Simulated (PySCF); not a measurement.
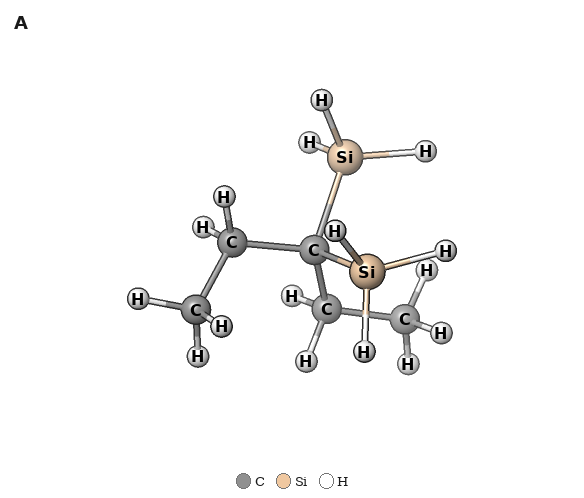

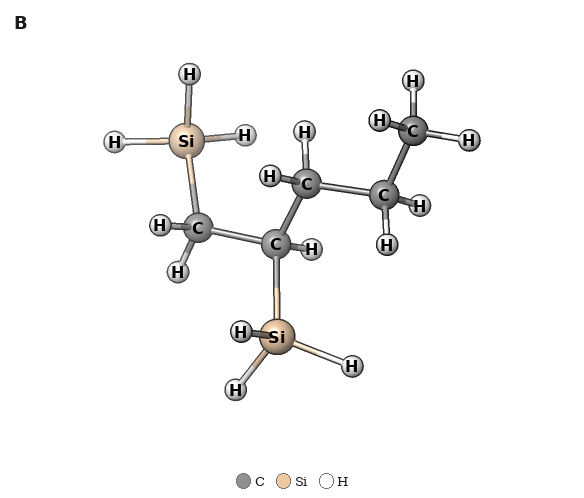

Atoms fade into the background with distance from the viewer. The geometry was computed by an optimisation with PBE0-D3(BJ)/def2-SVP. No frequency run is at hand to confirm it as a minimum.

How are A and B related: the same structure turned, mirror images, conformers, diastereomers or constitutional isomers?

Answer. They are constitutional isomers of C5H16Si2: A is CCC([SiH3])([SiH3])CC, B is CCC[C@@H]([SiH3])C[SiH3]

Timing: of two timed runs behind this (PBE0-D3(BJ)/def2-SVP geometry optimisation), the shorter took 4.2 min of wall time and the longer 8.5 min, on one thread of Intel Xeon at 2.5 GHz. Shared hosts.
